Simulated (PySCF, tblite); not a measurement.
**C₅H₉F₃SeSi: geometry, infrared bands and NMR shifts**

What infrared bands and NMR shifts should C₅H₉F₃SeSi (`F[SiH2][Se]CC(F)(F)C1CC1`) show?

Programs: tblite 0.8.0 and PySCF 2.14.0, with density-fitted response routines of our own. Each step states its level of theory. These are calculated values for one molecule in the gas phase, unless marked as measured. Atoms are numbered from 0 throughout.

**1. The starting structure**

19 atoms, charge 0, multiplicity 1; geometry from: force field or distance geometry start.

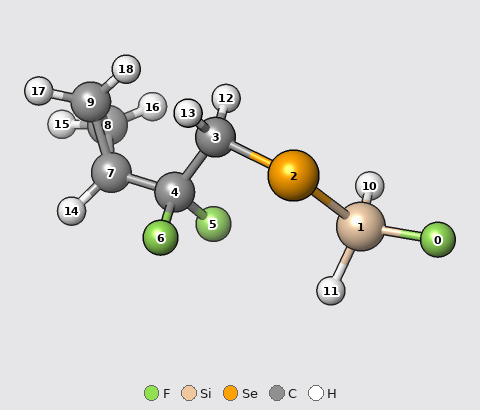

As it starts; fluorine green, silicon light orange, selenium orange, carbon grey, hydrogen white, atoms numbered.

**2. Optimising the geometry with GFN2-xTB**

What the job is given:

```
{"job": {"kind": "relax", "xc": "GFN2-xTB", "basis": "xTB"}, "charge": 0, "multiplicity": 1}
F      5.105700     0.747700    -0.619300
Si     3.561300     0.135900    -0.212200
Se     1.943500     1.684000    -0.354500
C      0.138300     0.945700    -0.411400
C     -0.124000     0.222900     0.890000
F      0.823900    -0.781900     1.005500
F      0.085000     1.108100     1.944800
C     -1.481400    -0.344900     1.056900
C     -2.042300    -1.394000     0.117200
C     -2.490600     0.070600     0.002900
H      3.291100    -0.947200    -1.149900
H      3.591400    -0.359200     1.183600
H     -0.060700     0.313600    -1.282900
H     -0.538400     1.831100    -0.502500
H     -1.844300    -0.357100     2.127100
H     -2.904800    -2.030700     0.455200
H     -1.419600    -1.791400    -0.679500
H     -3.520300     0.311300     0.310900
H     -2.123800     0.644600    -0.859100
```

Command:

```
$ OMP_NUM_THREADS=1 python probes_run.py task.json out
```

The driver reads the jobs from task.json and runs them one after another.

The program printed:

```text
step      E/eV     max force
  0    -937.31561    2.323
  1    -937.59435    1.614
  2    -937.74629    1.179
  3    -937.79022    0.873
  4    -937.87066    0.512
  5    -937.91473    0.602
  6    -937.96065    0.434
  7    -937.97865    0.265
  8    -937.99243    0.256
  9    -938.00272    0.242
 10    -938.01370    0.208
 11    -938.02103    0.214
 12    -938.02724    0.172
 13    -938.03337    0.194
 14    -938.03883    0.175
 15    -938.04265    0.158
 16    -938.04553    0.133
 17    -938.04819    0.119
 18    -938.05094    0.137
 19    -938.05353    0.134
 20    -938.05570    0.109
 21    -938.05750    0.127
 22    -938.05920    0.110
 23    -938.06102    0.100
 24    -938.06292    0.127
 25    -938.06464    0.114
 26    -938.06618    0.103
 27    -938.06780    0.124
 28    -938.06955    0.128
 29    -938.07108    0.086
 30    -938.07207    0.055
 31    -938.07268    0.055
 32    -938.07316    0.055
 33    -938.07369    0.050
 34    -938.07427    0.060
 35    -938.07489    0.064
 36    -938.07555    0.061
 37    -938.07622    0.068
 38    -938.07679    0.057
 39    -938.07723    0.044
 40    -938.07760    0.048
 41    -938.07801    0.051
 42    -938.07848    0.056
 43    -938.07900    0.070
 44    -938.07948    0.073
 45    -938.07986    0.051
 46    -938.08013    0.050
 47    -938.08030    0.033
 48    -938.08042    0.028
 49    -938.08052    0.029
 50    -938.08063    0.030
 51    -938.08075    0.025
 52    -938.08090    0.030
 53    -938.08106    0.031
 54    -938.08124    0.037
 55    -938.08141    0.031
 56    -938.08155    0.035
 57    -938.08171    0.038
 58    -938.08196    0.044
 59    -938.08235    0.058
 60    -938.08283    0.054
 61    -938.08327    0.047
 62    -938.08358    0.055
 63    -938.08384    0.049
 64    -938.08414    0.050
 65    -938.08449    0.040
 66    -938.08479    0.040
 67    -938.08501    0.040
 68    -938.08516    0.028
 69    -938.08526    0.019
 70    -938.08533    0.017
 71    -938.08537    0.016
 72    -938.08543    0.016
 73    -938.08549    0.018
 74    -938.08555    0.019
 75    -938.08559    0.012
 76    -938.08561    0.010
 77    -938.08563    0.009
```

Along the way: (not every step is listed)

| step | energy from step 0 (eV) | largest force (eV/Å) |
| --- | --- | --- |
| 0 | 0.0000 | 2.3228 |
| 1 | -0.2787 | 1.6135 |
| 2 | -0.4307 | 1.1792 |
| 3 | -0.4746 | 0.8727 |
| 4 | -0.5551 | 0.5124 |
| 5 | -0.5991 | 0.6020 |
| 6 | -0.6450 | 0.4339 |
| 7 | -0.6630 | 0.2646 |
| 8 | -0.6768 | 0.2563 |
| 14 | -0.7232 | 0.1753 |
| 20 | -0.7401 | 0.1089 |
| 26 | -0.7506 | 0.1029 |
| 32 | -0.7576 | 0.0552 |
| 38 | -0.7612 | 0.0570 |
| 44 | -0.7639 | 0.0733 |
| 50 | -0.7650 | 0.0296 |
| 56 | -0.7659 | 0.0350 |
| 62 | -0.7680 | 0.0547 |
| 68 | -0.7695 | 0.0275 |
| 72 | -0.7698 | 0.0165 |
| 73 | -0.7699 | 0.0183 |
| 74 | -0.7699 | 0.0188 |
| 75 | -0.7700 | 0.0122 |
| 76 | -0.7700 | 0.0101 |
| 77 | -0.7700 | 0.0088 |

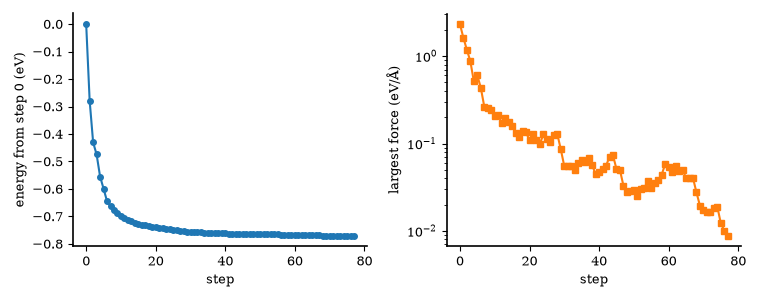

Energy and force, step by step.

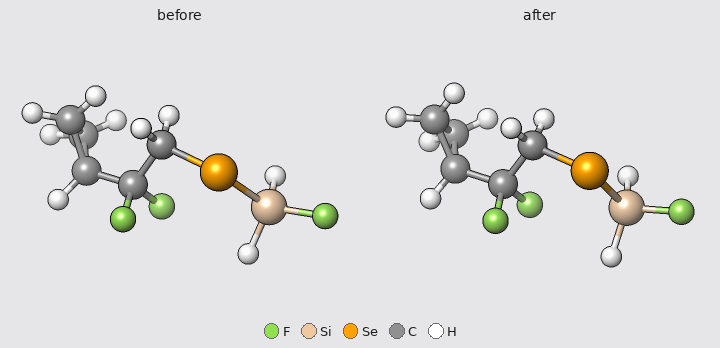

The geometry before (left) and after (right).

Distances of close pairs at the start and the end, largest changes first:

| bond | before (Å) | after (Å) | change (Å) |
| --- | --- | --- | --- |
| F0–Si1 | 1.710 | 1.605 | -0.105 |
| C7–H14 | 1.130 | 1.083 | -0.047 |
| C8–H15 | 1.124 | 1.079 | -0.045 |
| C8–C9 | 1.536 | 1.494 | -0.042 |
| Si1–H11 | 1.481 | 1.448 | -0.033 |
| C4–C7 | 1.481 | 1.513 | +0.032 |
| Si1–Se2 | 2.244 | 2.274 | +0.030 |
| C4–F6 | 1.393 | 1.364 | -0.029 |

The final coordinates are the input of the step that follows.

**3. Vibrational analysis with GFN2-xTB**

What the job is given:

```
{"job": {"kind": "ir", "xc": "GFN2-xTB", "basis": "xTB"}, "charge": 0, "multiplicity": 1}
F      4.767702     0.522322    -0.614992
Si     3.326659     0.047471    -0.091187
Se     2.025179     1.881560    -0.428103
C      0.243522     1.023937    -0.439952
C     -0.059265     0.265890     0.835829
F      0.823517    -0.791528     0.950631
F      0.235950     1.049637     1.912195
C     -1.465602    -0.270765     0.988312
C     -1.967040    -1.331233     0.050398
C     -2.574772     0.033342     0.024889
H      2.927167    -1.029758    -0.979826
H      3.522758    -0.272787     1.307127
H      0.178392     0.349770    -1.293831
H     -0.467299     1.842938    -0.549570
H     -1.726364    -0.369732     2.035193
H     -2.533478    -2.148366     0.468522
H     -1.326735    -1.625327    -0.767320
H     -3.562464     0.164620     0.439025
H     -2.377632     0.667258    -0.824471
```

The program printed:

```text
mode    cm-1     km/mol
  1      12.1      1.02
  2      35.3      0.57
  3      71.0      3.20
  4      94.3      4.00
  5     105.9      3.33
  6     133.5      5.10
  7     152.2      3.84
  8     188.4      2.36
  9     219.5      3.29
 10     331.6      0.64
 11     364.6     11.75
 12     384.4     45.99
 13     437.5      5.50
 14     472.3     64.36
 15     486.7      2.22
 16     510.8     15.61
 17     597.9     33.73
 18     640.4      7.94
 19     712.9    470.89
 20     733.7    140.90
 21     755.9     36.24
 22     794.6      7.22
 23     809.1     10.70
 24     827.1    237.79
 25     854.3      2.87
 26     943.5    126.92
 27     971.8     28.61
 28    1004.2     15.01
 29    1029.6     10.52
 30    1075.3     18.87
 31    1079.5      7.39
 32    1090.4     22.59
 33    1096.3     54.56
 34    1137.9     24.80
 35    1150.2      3.66
 36    1168.0     17.95
 37    1223.1     14.73
 38    1261.8     17.98
 39    1377.6     10.22
 40    1400.3      3.66
 41    1440.2      1.52
 42    1491.0      0.79
 43    2335.7    219.71
 44    2382.6    186.24
 45    2980.1      6.44
 46    2993.6      2.98
 47    3058.8      6.14
 48    3096.7     10.07
 49    3102.2     14.61
 50    3106.7      8.54
 51    3122.5     36.62
```

Which atoms move in the most intense modes:

| cm⁻¹ | km/mol | atoms |
| --- | --- | --- |
| 472 | 64.4 | H11 44 %, H10 38 %, Si1 14 % |
| 713 | 470.9 | H11 50 %, H10 43 % |
| 734 | 140.9 | H11 47 %, H10 45 % |
| 827 | 237.8 | F0 59 %, Si1 40 % |
| 944 | 126.9 | C4 38 %, H13 13 %, H12 11 % |
| 1096 | 54.6 | H14 28 %, C4 27 %, H17 13 % |
| 2336 | 219.7 | H10 96 % |
| 2383 | 186.2 | H11 97 % |

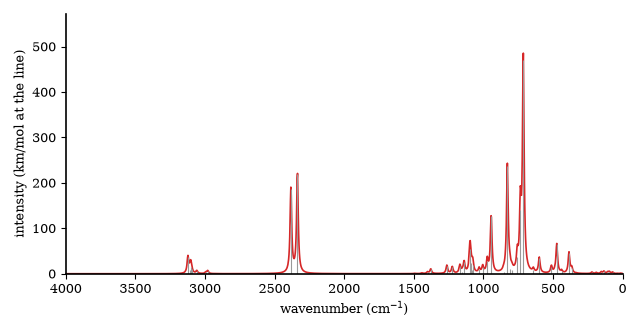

The infrared spectrum from these modes, unscaled. Lines are broadened to a width of 14 cm⁻¹ (Lorentzian).

**4. Nuclear shieldings: PBE0/pcSseg-1**

The job, as its differences from that of step 3:

```diff
@@ -1,2 +1,2 @@
-{"job": {"kind": "ir", "xc": "GFN2-xTB", "basis": "xTB"}, "charge": 0, "multiplicity": 1}
+{"job": {"kind": "nmr", "xc": "PBE0", "basis": "pcSseg-1"}, "charge": 0, "multiplicity": 1}
 F      4.767702     0.522322    -0.614992
```

With the program's defaults for keys left out, this is: GIAO PBE0/pcSseg-1 NMR shielding, non-relativistic, gas phase.

The program printed:

```text
coarse grid: 77792 points
cycle   1  E = -3185.1972252440  dE =  3.043e-01  |g| = 1.090e+00  |ddm| = 4.070e+00
cycle   2  E = -3185.0539017433  dE =  1.433e-01  |g| = 1.384e+00  |ddm| = 1.473e+00
cycle   3  E = -3185.3364268592  dE = -2.825e-01  |g| = 2.021e-01  |ddm| = 9.934e-01
cycle   4  E = -3185.3417332932  dE = -5.306e-03  |g| = 5.839e-02  |ddm| = 1.587e-01
cycle   5  E = -3185.3423014076  dE = -5.681e-04  |g| = 1.537e-02  |ddm| = 6.229e-02
cycle   6  E = -3185.3423638870  dE = -6.248e-05  |g| = 3.144e-03  |ddm| = 1.914e-02
cycle   7  E = -3185.3423659635  dE = -2.076e-06  |g| = 1.282e-03  |ddm| = 3.649e-03
final grid: 164200 points
cycle   8  E = -3185.3423922796  dE =  1.242e-07  |g| = 1.760e-03  |ddm| = 3.189e-03
cycle   9  E = -3185.3423917519  dE =  5.277e-07  |g| = 2.467e-03  |ddm| = 2.855e-03
cycle  10  E = -3185.3423928353  dE = -1.083e-06  |g| = 1.381e-04  |ddm| = 1.690e-03
cycle  11  E = -3185.3423928396  dE = -4.326e-09  |g| = 1.814e-05  |ddm| = 1.399e-04
cycle  12  E = -3185.3423928397  dE = -4.911e-11  |g| = 5.682e-06  |ddm| = 1.773e-05
converged SCF energy = -3185.3423928397

GIAO shielding tensors (ppm)
atom      isotropic    diamagn.    paramagn.     s11        s22        s33       span
  0 F      370.831     460.010     -89.179    343.570    358.851    410.073     66.504
  1 Si     336.197     874.998    -538.802    295.874    330.773    381.943     86.069
  2 Se    1999.847    2998.957    -999.110   1717.760   1778.730   2503.052    785.292
  3 C      151.534     251.587    -100.053    124.882    156.190    173.532     48.650
  4 C       58.127     241.976    -183.848     39.224     59.592     75.567     36.343
  5 F      273.411     478.690    -205.279    161.513    314.196    344.523    183.010
  6 F      268.013     475.823    -207.809    178.392    305.894    319.754    141.362
  7 C      165.914     250.696     -84.782    128.243    146.585    222.913     94.669
  8 C      182.303     252.349     -70.046    153.998    177.918    214.993     60.995
  9 C      179.902     255.087     -75.185    153.030    176.044    210.633     57.602
 10 H       25.986      29.699      -3.713     21.390     25.616     30.952      9.561
 11 H       25.791      28.663      -2.872     20.742     25.741     30.890     10.149
 12 H       29.217      32.610      -3.393     21.139     30.819     35.694     14.555
 13 H       29.246      31.441      -2.195     20.969     30.258     36.511     15.543
 14 H       30.062      31.061      -0.999     22.766     28.365     39.054     16.288
 15 H       30.985      29.961       1.024     25.117     25.814     42.023     16.906
 16 H       31.388      31.996      -0.608     25.268     30.237     38.659     13.392
 17 H       30.973      29.538       1.434     24.899     25.945     42.074     17.176
 18 H       31.174      32.203      -1.028     24.743     30.692     38.089     13.345
```

It took 73 s on 1 thread of Arm Neoverse V1, shared host; peak memory 1.1 GiB.

The references, computed at this level on geometries of the same kind, shield at (ppm): 1H TMS 31.72, 13C TMS 186.9, 29Si TMS 349.2, 19F CFCl3 170.9, 77Se Me2Se 1758. Their shielding less the atom's gives the shift. The references are single molecules in the gas phase, so shifts against H2O, NH3, PH3, H3PO4 or CFCl3 are not on the usual liquid scales and can be off by tens of ppm. Atoms listed in one row are averaged.

| atoms | environment | σ (ppm) | δ (ppm) |
| --- | --- | --- | --- |
| C4 | fully substituted sp3 carbon bonded to 2 F | 58.1 | 128.8 |
| C3 | sp3 CH2 bonded to Se | 151.5 | 35.4 |
| C7 | three-membered-ring carbon | 165.9 | 21.0 |
| C8, C9 | three-membered-ring carbon | 181.1 | 5.8 |
| H10, H11 | hydrogen on a silicon bonded to F, Se | 25.89 | 5.83 |
| H12, H13 | hydrogen on an sp3 CH2 bonded to Se | 29.23 | 2.49 |
| H14 | hydrogen on a three-membered-ring carbon | 30.06 | 1.66 |
| H15, H17 | hydrogen on a three-membered-ring carbon | 30.98 | 0.74 |
| H16, H18 | hydrogen on a three-membered-ring carbon | 31.28 | 0.44 |
| F5, F6 | fluorine of a CF2 group | 270.7 | -99.8 |
| F0 | fluorine bonded to Si | 370.8 | -199.9 |
| Si1 | silicon bonded to F, Se, 2 H | 336.2 | 13.0 |
| Se2 | selenium bonded to C, Si | 2000 | -242 |

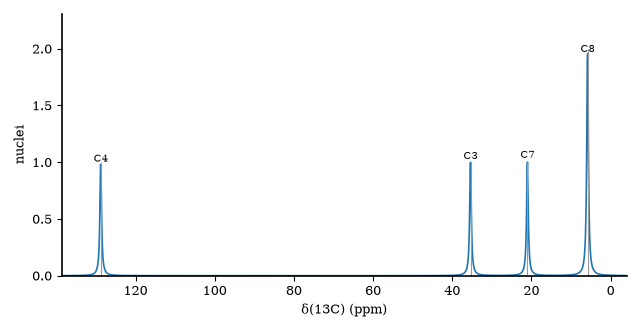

13C lines at the computed shifts, without couplings. Lines are broadened to a width of 0.49 ppm (Lorentzian).

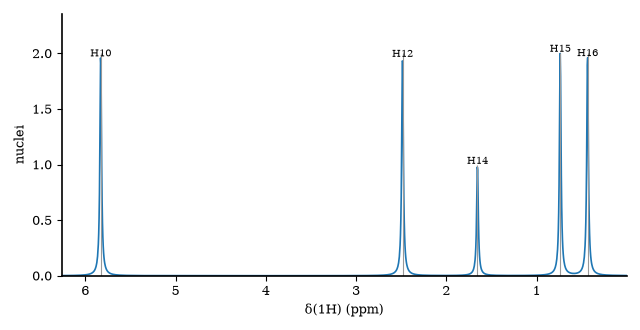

1H lines at the computed shifts, without couplings. Lines are broadened to a width of 0.02 ppm (Lorentzian).

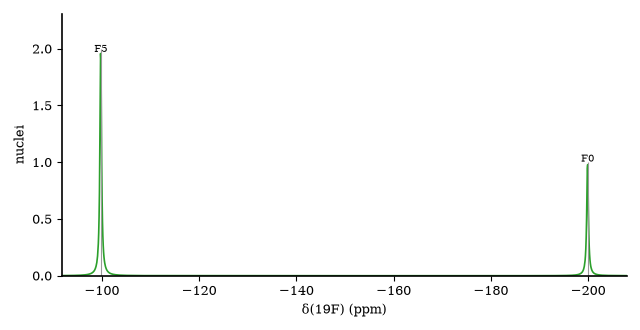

19F lines at the computed shifts, without couplings. Lines are broadened to a width of 0.40 ppm (Lorentzian).

Charges from the same density, by scheme (e):

| atoms | Mulliken | IAO | Hirshfeld | ESP fit |
| --- | --- | --- | --- | --- |
| F0 | -0.43 | -0.54 | -0.21 | -0.27 |
| Si1 | 0.94 | 0.97 | 0.36 | 0.55 |
| Se2 | -0.31 | -0.10 | -0.04 | -0.14 |
| C3 | -0.32 | -0.40 | -0.10 | -0.73 |
| C4 | 0.52 | 0.56 | 0.18 | 0.62 |
| F5, F6 | -0.30 | -0.30 | -0.09 | -0.24 |
| C7 | -0.28 | -0.17 | -0.06 | -0.23 |
| C8, C9 | -0.18 | -0.29 | -0.08 | -0.26 |

Mulliken charges:

F0 -0.43; Si1 0.94; Se2 -0.31; C3 -0.32; C4 0.52; F5 -0.32; F6 -0.29; C7 -0.28; C8 -0.18; C9 -0.19; H10 -0.11; H11 -0.10; H12 0.17; H13 0.18; H14 0.14; H15 0.14; H16 0.14; H17 0.14; H18 0.14

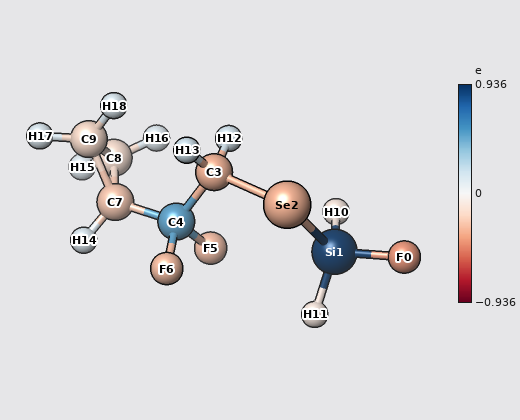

Mulliken charges, as colours on the atoms.

Mayer bond orders: F0–Si1 0.91, Si1–Se2 0.91, Se2–C3 1.03, C3–C4 0.96, C4–F5 0.87, C4–F6 0.94, C4–C7 1.00, C7–C8 0.92, C8–C9 0.97, C9–C7 0.96.

Ring of atoms C7, C8, C9: NICS(0) -43.4, NICS(1) -8.9, NICS(1)zz -24.6 ppm (means of both faces).

In rings of three or four atoms NICS is ruled by the nearby σ bonds, so it says little on aromaticity.

**5. What came out**

| quantity | value |
| --- | --- |
| strongest single infrared mode (GFN2-xTB) | 713 cm⁻¹, 471 km/mol |
| zero-point energy (GFN2-xTB) | 81.3 kcal/mol |
| 13C shifts against TMS (PBE0/pcSseg-1, means over atoms taken as alike) | 128.8, 35.4, 21.0, 5.8 ppm |
| 1H shifts against TMS (PBE0/pcSseg-1, means over atoms taken as alike) | 5.83, 2.49, 1.66, 0.74, 0.44 ppm |
| 19F shifts against CFCl3 (PBE0/pcSseg-1, means over atoms taken as alike) | -99.8, -199.9 ppm |
| 29Si shifts against TMS (PBE0/pcSseg-1) | 13.0 ppm |
| 77Se shifts against Me2Se (PBE0/pcSseg-1) | -242 ppm |

In words: The optimisation took 77 steps and gained 0.770 eV; among the close pairs (by a distance rule), F0–Si1 changed most, from 1.710 to 1.605 Å. All 51 modes are real, so the xTB geometry is a minimum. The strongest single mode, at 713 cm⁻¹, moves mainly H11 and H10. Unscaled tight-binding wavenumbers are off by several per cent, some by more. Its intensities can rank the bands wrongly. At PBE0/pcSseg-1: The widest tensor belongs to Se2: span 785 ppm, with a paramagnetic part of -999 ppm. Spin-orbit coupling is left out, which matters for shieldings and couplings at and beside the heavy atoms.
